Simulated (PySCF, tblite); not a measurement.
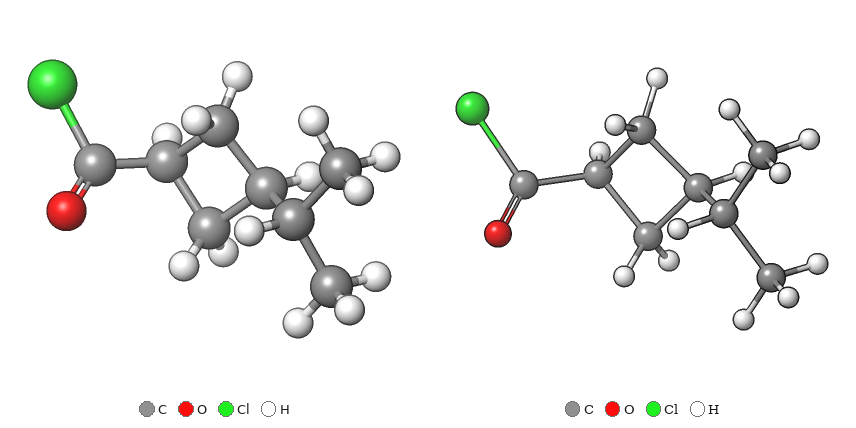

The same structure drawn twice, from different directions.

The geometry was computed by an optimisation with GFN2-xTB. A GFN2-xTB frequency run at this geometry shows a minimum.

Question: What is the molecular formula?

Answer: C8H13ClO, 23 atoms: 8 carbon, 13 hydrogen, 1 chlorine and 1 oxygen.

Question: Give a SMILES string for it.

Answer: CC(C)[C@H]1C[C@@H](C(=O)Cl)C1

More results for the same structure follow; atom numbers are the same in all pictures, views and colours differ.

### Shape

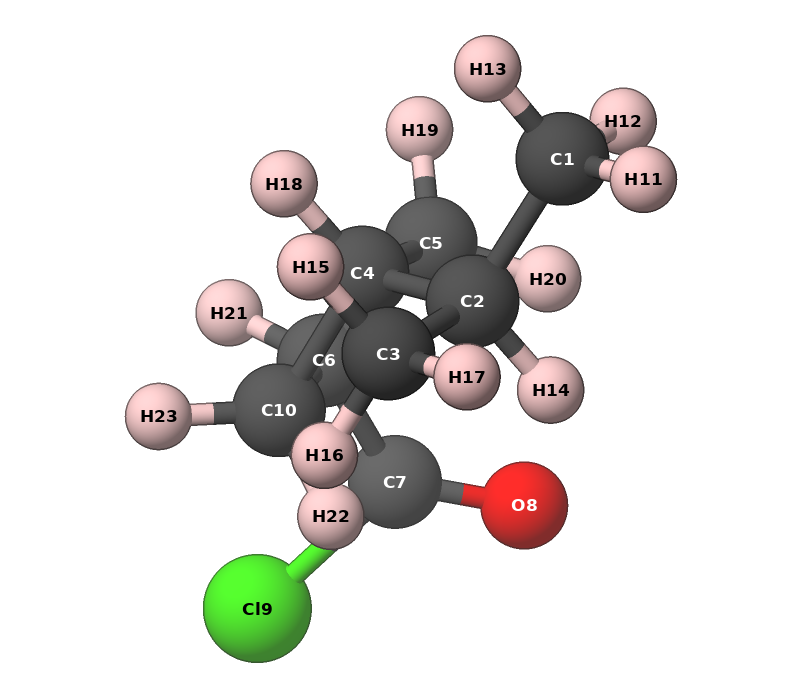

The atoms are numbered. A GFN2-xTB frequency run at this geometry shows a minimum.

Estimate the angles C1–C2–C3, C2–C1–H11, C2–C1–H13, C2–C4–H18, C4–C5–H20, C4–C10–C6, C4–C10–H22, C5–C6–H21, C6–C7–O8, C7–C6–C10, C7–C6–H21, O8–C7–Cl9.

```json
{"angle": "C1–C2–C3", "degrees": "110.4"}
{"angle": "C2–C1–H11", "degrees": "110.5"}
{"angle": "C2–C1–H13", "degrees": "110.3"}
{"angle": "C2–C4–H18", "degrees": "109.3"}
{"angle": "C4–C5–H20", "degrees": "112.9"}
{"angle": "C4–C10–C6", "degrees": "89.4"}
{"angle": "C4–C10–H22", "degrees": "112.8"}
{"angle": "C5–C6–H21", "degrees": "114.4"}
{"angle": "C6–C7–O8", "degrees": "129.3"}
{"angle": "C7–C6–C10", "degrees": "113.4"}
{"angle": "C7–C6–H21", "degrees": "110.1"}
{"angle": "O8–C7–Cl9", "degrees": "119.6"}
```

### Electronic properties

A GFN2-xTB frequency run at this geometry shows a minimum. Method: PBE0/pcSseg-1, gas phase (PySCF 2.14.0).

What does the calculation give?

- dipole moment: 3.30 D
- HOMO energy (Kohn–Sham orbital): −8.35 eV
- LUMO energy (Kohn–Sham orbital): −0.93 eV
- HOMO–LUMO gap: 7.42 eV

### NMR shielding

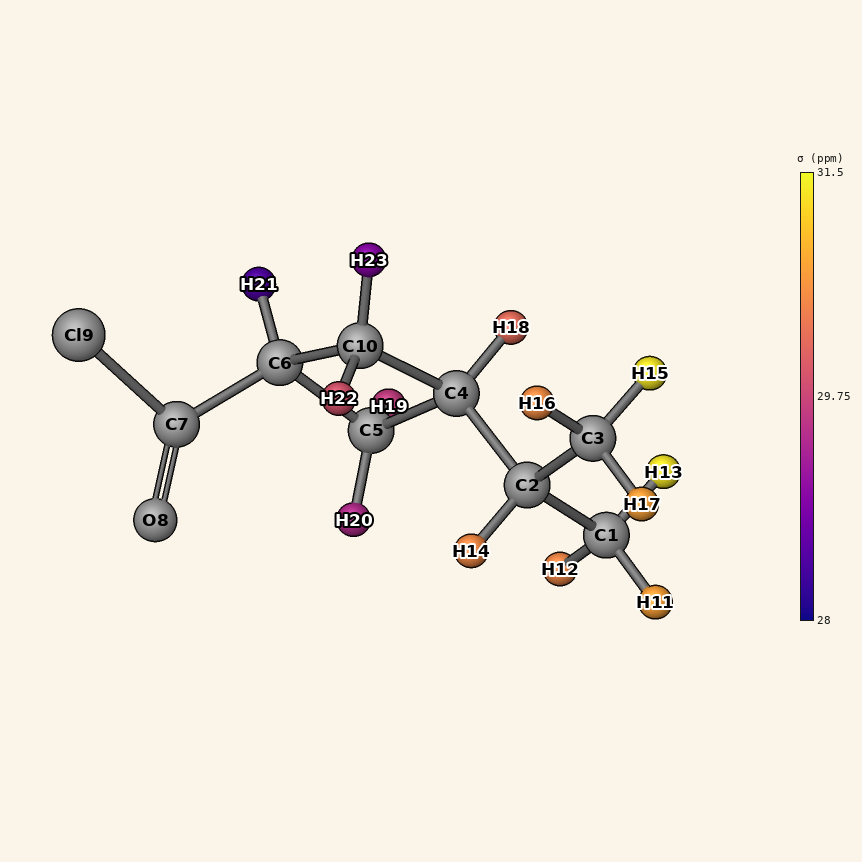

Atoms are coloured by their isotropic NMR shieldings (H only, the others grey). A GFN2-xTB frequency run at this geometry shows a minimum. Properties computed with GIAO PBE0/pcSseg-1 NMR shielding, non-relativistic, gas phase (PySCF 2.14.0).

Question: Which H atom is the most shielded (lowest chemical shift)?

Answer: H13, H15 (31.35 ppm).

Question: Which H atom is the least shielded (highest chemical shift)?

Answer: H21 (28.47 ppm).

Question: How wide is the range of H shifts?

Answer: 2.88 ppm.

List the isotropic NMR shieldings of the H atoms.

```
atom  σ (ppm)
 H11    30.75
 H12    30.50
 H13    31.35
 H14    30.54
 H15    31.35
 H16    30.56
 H17    30.76
 H18    30.21
 H19    29.63
 H20    29.44
 H21    28.47
 H22    29.91
 H23    28.98
```

### Quadrupole coupling

A GFN2-xTB frequency run at this geometry shows a minimum. Electric field gradients from the ground-state density, PBE0/pcSseg-1 (PySCF 2.14.0), non-relativistic apart from any core potentials.

Give the largest field-gradient component, the quadrupole coupling constant and the asymmetry for 17O at O8 (Q = −25.6 mb), 35Cl at Cl9 (Q = −81.7 mb).

| atom | V_zz (a.u.) | e²qQ/h (MHz) | η |
| --- | --- | --- | --- |
| O8 | −1.591 | 9.57 | 0.48 |
| Cl9 | 3.167 | −60.8 | 0.29 |

Run time: one of the runs behind this, the PBE0/pcSseg-1 NMR shielding run (23 atoms in its input), took 3.2 min on one thread (processor not recorded).
